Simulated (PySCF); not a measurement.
CO: geometry relaxation

System: CO.
Method: PBE0-D3(BJ)/ma-def2-SVP geometry optimisation, gas phase (PySCF 2.14.0).

Figures and captions count atoms from 1; PySCF's output counts them from 0.

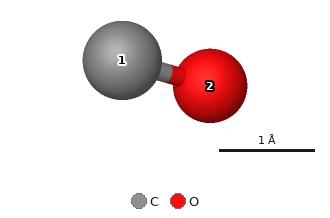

Fig. 1: The structure as given in the input (ball-and-stick view, seen at a tilt; atoms are numbered from 1 in the order of the input). Bond lengths as drawn: C–O 1.13 Å.

Input file:
```
{"job": {"xc": "PBE0", "basis": "ma-def2-SVP", "d3": "d3bj", "grid": 1, "kind": "geom"}, "charge": 0, "multiplicity": 1}
C      0.566301    -0.006001    -0.005421
O     -0.560788     0.008538    -0.022876
```

The first line tells a small driver script what to run in PySCF; the rest is the geometry in Å.

Machine: 1 CPU thread, shared host.

Launched with:
```bash
OMP_NUM_THREADS=1 python <driver script> task.json out
```

The program's output:
```
step   0  E = -113.10002601  max force = 0.002667
step   1  E = -113.10002859  max force = 0.000125
optimisation converged
```

Trajectory as extended XYZ (Å, eV, eV/Å), 2 frames, from step=0 to step=1:
```
2
Properties=species:S:1:pos:R:3:forces:R:3 step=0 energy=-3077.60847
C     0.5663   -0.0060   -0.0054    0.1372  -0.0018   0.0021
O    -0.5608    0.0085   -0.0229   -0.1372   0.0018  -0.0021
2
Properties=species:S:1:pos:R:3:forces:R:3 step=1 energy=-3077.60854
C     0.5668   -0.0060   -0.0055   -0.0064   0.0001  -0.0001
O    -0.5614    0.0085   -0.0228    0.0064  -0.0001   0.0001
```

Key numbers:

| quantity | value |
| --- | --- |
| outcome | converged |
| total energy | −113.100029 hartree |
| dipole moment | 0.10 D |
| point group | Cinfv |
| wall time | 0.59 s |
| peak memory | 0.43 GiB |
